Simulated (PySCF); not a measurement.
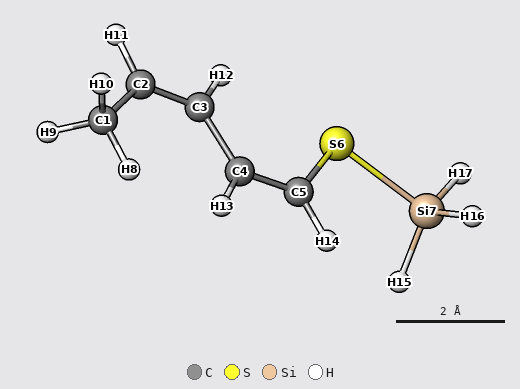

The structure as given in the input (ball-and-stick view, seen at a tilt; atoms are numbered from 1 in the order of the input). Bond lengths as drawn: C–C 1.34 to 1.49 Å, C–H 1.08 to 1.09 Å, C–S 1.76 Å, H–Si 1.45 to 1.46 Å and S–Si 2.15 Å.

# Spin–spin coupling calculation, with input and output: C5H10SSi

The run: spin–spin coupling calculation of C5H10SSi. Method and program: KT2/aug-cc-pVDZ indirect spin-spin coupling, non-relativistic, gas phase (PySCF 2.14.0).

The geometry comes from this level: GFN2-xTB. Figures and captions count atoms from 1; the log counts them from 0 in places.

### Input
```
{"job": {"kind": "j", "xc": "KT2", "basis": "aug-cc-pVDZ"}, "charge": 0, "multiplicity": 1}
C     -3.345706     0.241461    -0.431692
C     -2.153622     0.174152    -1.325225
C     -0.869212     0.128258    -0.962316
C     -0.356754     0.134353     0.381912
C      0.942227     0.087132     0.695272
S      2.243748     0.009257    -0.487146
Si     3.957675    -0.035129     0.807110
H     -3.075548     0.254106     0.619182
H     -3.993399    -0.616508    -0.614079
H     -3.923573     1.139089    -0.653426
H     -2.389448     0.161992    -2.381751
H     -0.109294     0.081385    -1.731322
H     -1.062328     0.179954     1.199970
H      1.270019     0.094269     1.723134
H      3.847437    -1.212977     1.661442
H      3.944017     1.180364     1.614492
H      5.066763    -0.098430    -0.125469
```

The first line tells a small driver script what to run in PySCF; the rest is the geometry in Å.

Machine: 1 CPU thread, shared host.

Run as:
```bash
OMP_NUM_THREADS=1 python <driver script> task.json out
```

### Output
```
coarse grid: 14880 points
cycle   1  E = -893.2614704903  dE =  6.122e-01  |g| = 4.855e-01  |ddm| = 2.987e+01
cycle   2  E = -893.1558405025  dE =  1.056e-01  |g| = 7.562e-01  |ddm| = 7.157e+00
cycle   3  E = -893.3258043197  dE = -1.700e-01  |g| = 1.718e-01  |ddm| = 4.202e+00
cycle   4  E = -893.3347888668  dE = -8.985e-03  |g| = 6.230e-02  |ddm| = 7.017e-01
cycle   5  E = -893.3357448953  dE = -9.560e-04  |g| = 2.780e-02  |ddm| = 2.943e-01
cycle   6  E = -893.3359572398  dE = -2.123e-04  |g| = 1.080e-02  |ddm| = 1.140e-01
cycle   7  E = -893.3359896693  dE = -3.243e-05  |g| = 3.025e-03  |ddm| = 4.504e-02
cycle   8  E = -893.3359923786  dE = -2.709e-06  |g| = 5.622e-04  |ddm| = 1.427e-02
final grid: 133432 points
cycle   9  E = -893.3805374870  dE = -1.101e-04  |g| = 1.038e-02  |ddm| = 2.580e+00
cycle  10  E = -893.3804470994  dE =  9.039e-05  |g| = 1.932e-02  |ddm| = 1.513e-01
cycle  11  E = -893.3805686329  dE = -1.215e-04  |g| = 2.775e-03  |ddm| = 9.416e-02
cycle  12  E = -893.3805708255  dE = -2.193e-06  |g| = 9.158e-04  |ddm| = 1.266e-02
cycle  13  E = -893.3805710566  dE = -2.310e-07  |g| = 2.703e-04  |ddm| = 3.818e-03
cycle  14  E = -893.3805710770  dE = -2.041e-08  |g| = 1.013e-04  |ddm| = 1.135e-03
cycle  15  E = -893.3805710796  dE = -2.669e-09  |g| = 3.418e-05  |ddm| = 4.679e-04
cycle  16  E = -893.3805710800  dE = -3.188e-10  |g| = 5.998e-06  |ddm| = 1.311e-04
```

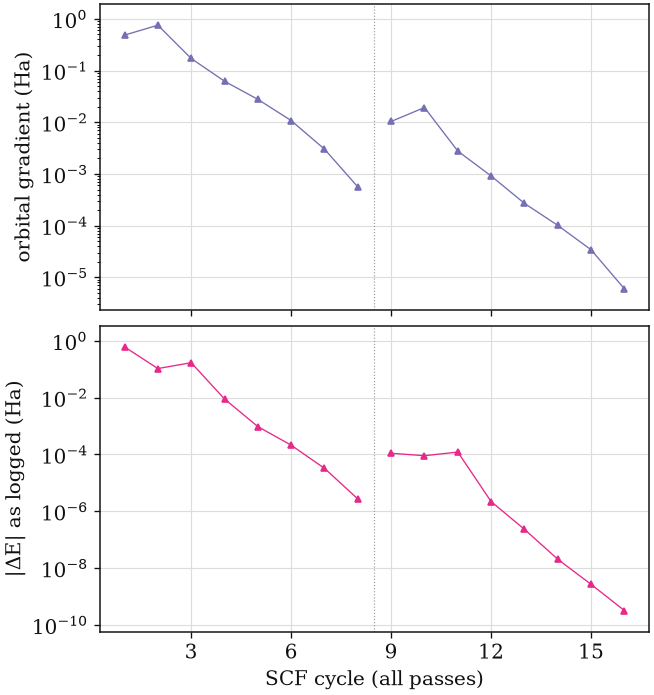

Convergence of the self-consistent field: orbital gradient and size of the energy change against the SCF cycle. The dotted line marks the change from a coarse to the final integration grid. The first 8 cycles use a coarse grid, the final grid takes over at cycle 9, and the field converges after 16 cycles in all.

```
converged SCF energy = -893.3805710800

Indirect spin-spin couplings (Hz)
  i      j    bonds     total        FC       PSO       DSO        SD
  0 C    1 C    1     61.474    62.451    -1.158     0.180         -
  0 C    2 C    2     -3.484    -3.098    -0.345    -0.041         -
  0 C    3 C    3     -1.549    -1.462    -0.106     0.019         -
  0 C    4 C    4     -0.903    -0.860    -0.006    -0.037         -
  0 C    5 S    5      0.375     0.372     0.012    -0.009         -
  0 C    6 Si   6     -0.176    -0.177    -0.017     0.022    -0.003
  0 C    7 H    1    127.370   125.733     0.950     0.688         -
  0 C    8 H    1    147.949   146.312     1.006     0.630         -
  0 C    9 H    1    147.878   146.242     1.006     0.630         -
  0 C   10 H    2      2.919     3.214     0.016    -0.310         -
  0 C   11 H    3      8.007     8.273     0.196    -0.461         -
  0 C   12 H    4     -0.313    -0.412    -0.136     0.235         -
  0 C   13 H    5      0.561     0.600     0.104    -0.143         -
  1 C    2 C    1    132.374   139.449    -7.277     0.203         -
  1 C    3 C    2     -4.779    -4.797     0.038    -0.020         -
  1 C    4 C    3     11.283    10.747     0.602    -0.066         -
  1 C    5 S    4      0.191     0.192     0.009    -0.009         -
  1 C    6 Si   5      0.183     0.218    -0.041     0.032    -0.026
  1 C    7 H    2     -3.399    -3.085    -0.115    -0.199         -
  1 C    8 H    2    -10.159   -10.033     0.045    -0.171         -
  1 C    9 H    2    -10.119    -9.991     0.044    -0.171         -
  1 C   10 H    1    159.042   158.048     0.154     0.840         -
  1 C   11 H    2     -1.302     0.194    -1.134    -0.363         -
  1 C   12 H    3      3.261     3.499    -0.225    -0.012         -
  1 C   13 H    4     -1.698    -1.750     0.348    -0.297         -
  1 C   16 H    6     -0.213    -0.136     0.071    -0.148         -
  2 C    3 C    1    105.286   107.760    -2.726     0.252         -
  2 C    4 C    2     -6.279    -6.284     0.002     0.002         -
  2 C    5 S    3      4.045     4.084    -0.049     0.011         -
  2 C    7 H    3      2.191     2.498    -0.325     0.018         -
  2 C    8 H    3      6.908     7.099     0.157    -0.347         -
  2 C    9 H    3      6.913     7.104     0.157    -0.349         -
  2 C   10 H    2      0.006     1.484    -1.104    -0.374         -
  2 C   11 H    1    152.042   150.775     0.217     1.050         -
  2 C   12 H    2      1.095     1.690    -0.376    -0.219         -
  2 C   13 H    3      9.478     9.702     0.190    -0.415         -
  3 C    4 C    1    130.871   137.294    -6.661     0.238         -
  3 C    5 S    2      2.017     3.022    -1.001    -0.004         -
  3 C    6 Si   3     -2.594    -2.424    -0.145     0.045    -0.069
  3 C    7 H    4     -0.246    -0.364    -0.241     0.359         -
  3 C    8 H    4     -2.883    -2.822     0.096    -0.156         -
  3 C    9 H    4     -2.868    -2.807     0.096    -0.158         -
  3 C   10 H    3     10.365    10.604     0.200    -0.438         -
  3 C   11 H    2      1.543     2.081    -0.405    -0.133         -
  3 C   12 H    1    155.187   153.874     0.288     1.025         -
  3 C   13 H    2      0.239     1.458    -0.890    -0.329         -
  3 C   16 H    4      1.287     1.462     0.123    -0.298         -
  4 C    5 S    1    -11.129    -9.608    -1.568     0.047         -
  4 C    6 Si   2      1.950     1.849     0.080    -0.007     0.027
  4 C    8 H    5      2.650     2.669     0.169    -0.187         -
  4 C    9 H    5      2.634     2.653     0.169    -0.188         -
  4 C   10 H    4     -2.231    -2.316     0.366    -0.281         -
  4 C   11 H    3      4.972     5.154    -0.302     0.120         -
  4 C   12 H    2      5.471     6.731    -0.988    -0.272         -
  4 C   13 H    1    169.709   168.704    -0.068     1.074         -
  4 C   14 H    3      1.303     1.291    -0.085     0.097         -
  4 C   15 H    3      1.320     1.307    -0.085     0.098         -
  4 C   16 H    3      8.185     8.560     0.030    -0.404         -
  5 S    6 Si   1     13.557    13.013     1.973    -0.014    -1.416
  5 S   12 H    3      3.023     3.399    -0.261    -0.114         -
  5 S   13 H    2     -0.048     0.337    -0.333    -0.052         -
  5 S   14 H    2      1.114     1.204    -0.035    -0.056         -
  5 S   15 H    2      1.110     1.201    -0.035    -0.056         -
  5 S   16 H    2      7.807     7.808     0.034    -0.035         -
  6 Si  10 H    6     -0.191    -0.228    -0.064     0.118    -0.017
  6 Si  11 H    5     -0.326    -0.319    -0.035     0.148    -0.120
  6 Si  12 H    4      0.209     0.170    -0.124     0.155     0.007
  6 Si  13 H    3     -6.222    -6.257     0.136    -0.168     0.068
  6 Si  14 H    1   -186.117  -186.411     0.655    -0.221    -0.140
  6 Si  15 H    1   -186.094  -186.388     0.655    -0.221    -0.140
  6 Si  16 H    1   -186.903  -187.087     0.570    -0.213    -0.174
  7 H    8 H    2    -14.597   -14.114     2.141    -2.625         -
  7 H    9 H    2    -14.576   -14.092     2.142    -2.626         -
  7 H   10 H    3     11.490    12.478     1.937    -2.925         -
  7 H   11 H    4     -1.340    -0.767     1.100    -1.674         -
  7 H   12 H    5      0.341    -0.585    -2.433     3.359         -
  7 H   16 H    8     -0.272    -0.001     0.206    -0.478         -
  8 H    9 H    2    -19.088   -18.617     2.188    -2.659         -
  8 H   10 H    3      3.979     4.088     0.594    -0.702         -
  8 H   11 H    4     -3.243    -2.818     1.077    -1.503         -
  8 H   12 H    5      0.419     0.467     0.343    -0.391         -
  8 H   13 H    6     -1.589    -1.438     0.542    -0.693         -
  8 H   16 H    8     -0.311    -0.084     0.254    -0.481         -
  9 H   10 H    3      4.003     4.110     0.589    -0.696         -
  9 H   11 H    4     -3.224    -2.798     1.078    -1.503         -
  9 H   12 H    5      0.414     0.463     0.348    -0.397         -
  9 H   13 H    6     -1.581    -1.429     0.543    -0.695         -
  9 H   16 H    8     -0.311    -0.083     0.254    -0.481         -
 10 H   11 H    3      8.920     9.044    -0.027    -0.096         -
 10 H   12 H    4     -1.899    -1.289     1.144    -1.754         -
 10 H   13 H    5      1.619     1.948     0.926    -1.255         -
 10 H   14 H    7     -0.293    -0.072     0.307    -0.528         -
 10 H   15 H    7     -0.293    -0.072     0.308    -0.528         -
 10 H   16 H    7     -0.161     0.074     0.234    -0.469         -
 11 H   12 H    3      9.330    10.330     1.779    -2.779         -
 11 H   13 H    4     -1.713    -1.077     1.056    -1.691         -
 11 H   14 H    6     -0.341     0.055     0.224    -0.620         -
 11 H   15 H    6     -0.340     0.055     0.224    -0.620         -
 11 H   16 H    6     -0.435    -0.030     0.081    -0.486         -
 12 H   13 H    3      7.615     7.592     0.025    -0.002         -
 12 H   14 H    5     -0.339    -0.226     0.285    -0.398         -
 12 H   15 H    5     -0.338    -0.225     0.285    -0.397         -
 13 H   14 H    4      0.479    -0.173    -0.609     1.260         -
 13 H   15 H    4      0.480    -0.175    -0.611     1.266         -
 13 H   16 H    4     -1.523    -0.275     0.368    -1.616         -
 14 H   15 H    2      9.162    10.702     0.562    -2.102         -
 14 H   16 H    2      1.068     2.861     0.618    -2.411         -
 15 H   16 H    2      1.053     2.847     0.618    -2.412         -
```

### Key numbers

```csv
quantity,value
outcome,converged
total energy,−893.380571 hartree
HOMO,−5.01 eV
LUMO,−1.68 eV
dipole moment,1.09 D
wall time,59 s
peak memory,0.85 GiB
```

### Notes

Settings chosen away from the usual ones: KT2/aug-cc-pVDZ.

Hardware: one thread of Arm Neoverse V2. The machine was shared with other jobs.
